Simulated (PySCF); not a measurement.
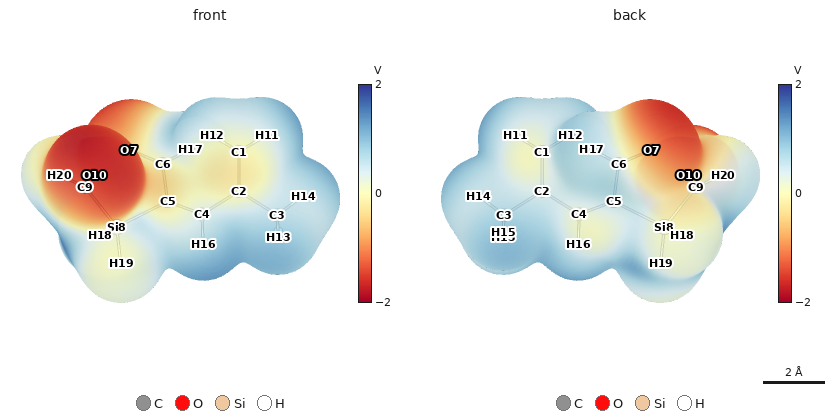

The picture shows: C$_{7}$H$_{10}$O$_{2}$Si (SMILES C=C(C)/C=C(\C=O)[SiH2]C=O). The electrostatic potential painted on the density surface at 0.002 e/bohr³, seen from the front and from behind; red is negative and blue positive.

Geometry: GFN2-xTB.

These are results of PySCF 2.14.0, PBE0/pcSseg-1, SCF density, gas phase, non-relativistic, not measurements.

Input

```
{"job": {"kind": "nmr", "xc": "PBE0", "basis": "pcSseg-1"}, "charge": 0, "multiplicity": 1}
C     -1.411590     1.802491    -0.285886
C     -1.615228     0.511828    -0.552620
C     -2.945641    -0.011328    -1.012238
C     -0.549506    -0.474098    -0.482113
C      0.461175    -0.493444     0.407232
C      0.580820     0.393343     1.545222
O      1.642082     0.543416     2.116006
Si     2.024010    -1.560560     0.309610
C      3.409232    -0.232741     0.174624
O      3.454690     0.570580    -0.721993
H     -2.208687     2.523834    -0.354063
H     -0.436098     2.186221    -0.041143
H     -2.861791    -0.401024    -2.026126
H     -3.696443     0.773567    -1.000911
H     -3.276541    -0.825618    -0.368999
H     -0.593550    -1.258161    -1.229532
H     -0.337802     0.876351     1.921285
H      2.218102    -2.346517     1.525023
H      1.968741    -2.373067    -0.906411
H      4.168877    -0.194394     0.979998
```

Command:

```sh
OMP_NUM_THREADS=1 python probes_run.py task.json out
```

Question: Describe the electrostatic potential map.

Answer: The most negative region (about −1.8 V) lies over O10, the most positive (about +1.3 V) over Si8. O10 is a likely acceptor of a hydrogen bond.

Question: How polar is the molecule by this calculation?

Answer: Its dipole moment is 4.47 D.

Time and hardware: the PBE0/pcSseg-1 NMR shielding run behind this (20 atoms in its input) took 75 s on one thread of Arm Neoverse V1, with a peak memory of 1 GiB. The host was shared with other jobs.
